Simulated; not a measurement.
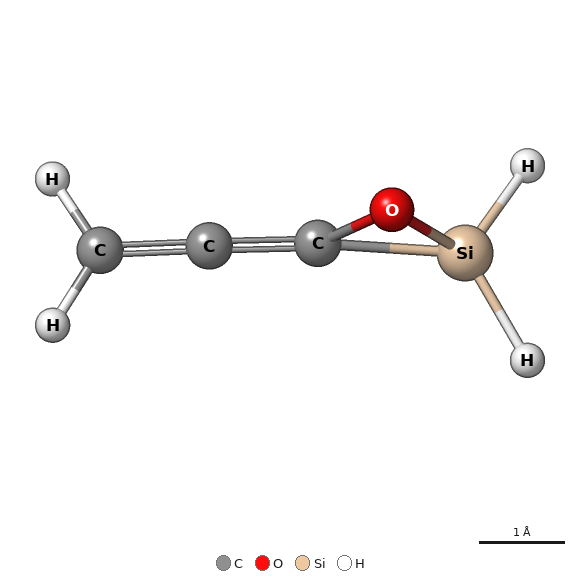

The picture shows the input geometry.

The calculation was set up as follows.

```yaml
crystal:
  periodic: [false, false, false]
  atoms:
    - {symbol: C, position_ang: [0.971154, 1.565532, -1.375928]}
    - {symbol: C, position_ang: [0.341296, 0.679565, -0.657546]}
    - {symbol: C, position_ang: [-0.231625, -0.200397, 0.089244]}
    - {symbol: O, position_ang: [-1.517253, -0.811963, 0.021449]}
    - {symbol: Si, position_ang: [-0.646096, -1.391827, 1.338454]}
    - {symbol: H, position_ang: [0.890114, 2.628194, -1.164845]}
    - {symbol: H, position_ang: [1.592520, 1.274206, -2.218204]}
    - {symbol: H, position_ang: [-0.189942, -2.795355, 1.270826]}
    - {symbol: H, position_ang: [-1.121668, -0.994254, 2.679451]}
basis:
  gaussian: {orbitals: "6-31G*"}
hamiltonian: {xc: {name: revPBE}}
md: {timestep: 2 fs, n_steps: 20, ensemble: nvt_langevin, temperature: 1000, initial_velocities: maxwell_boltzmann, friction: 0.01, seed: 563}
```

It was started with:

```sh
dft run in.yaml --threads 2 --pin off --events-out ev --progress --plain --max-ram 4352MiB
```

Output (its end):

```
mean field -13093.54449903 eV, -481.1788852162 hartree, gradient 2.1e-5 eV, S^2 0.000000; 1 other end points of the search recorded, 0 dependent functions left out
the calculation of the forces begins
reference -13093.54453990 eV, -481.1788867181 hartree; 22, 22 occupied and 65, 65 virtual orbitals, 1002 factors
md step    20: t =    40.00 fs  T =   579.4 K  F+E_penalty+E_count = -13093.54449903 eV  E_kin = 0.674033 eV  (31 SCF iters)
Total energy: -13093.54453990 eV, -481.1788867181 hartree
Atom 0 at     1.089237     1.482468    -1.403270 Å, force     0.614657     1.796951    -0.120868 eV/Å
Atom 1 at     0.374541     0.969295    -0.429644 Å, force     0.470749     0.007619    -0.102052 eV/Å
Atom 2 at    -0.182729    -0.085148     0.064716 Å, force    -0.159197    -1.323030     2.041913 eV/Å
Atom 3 at    -1.457402    -0.564178    -0.036315 Å, force    -2.607796     0.188703    -1.228553 eV/Å
Atom 4 at    -0.753682    -1.523987     1.148791 Å, force     0.704669    -2.483090     0.801310 eV/Å
Atom 5 at     1.336086     2.587635    -1.345215 Å, force     0.056607    -1.090210    -0.703923 eV/Å
Atom 6 at     1.393200     0.794940    -2.209972 Å, force     0.306139     0.626382    -0.117885 eV/Å
Atom 7 at    -0.404388    -3.001267     0.627053 Å, force    -0.153365     1.357322     0.368313 eV/Å
Atom 8 at    -1.587329    -1.853102     2.474082 Å, force     0.767538     0.919352    -0.938256 eV/Å
Dipole moment:     0.099095    -0.174817     0.177649 e Å
```

Self-consistency was reached.

Run time: the run behind this (9 atoms in its input) took 24 s on 2 threads of Arm Neoverse V2. The host was shared, and the program was a development build.
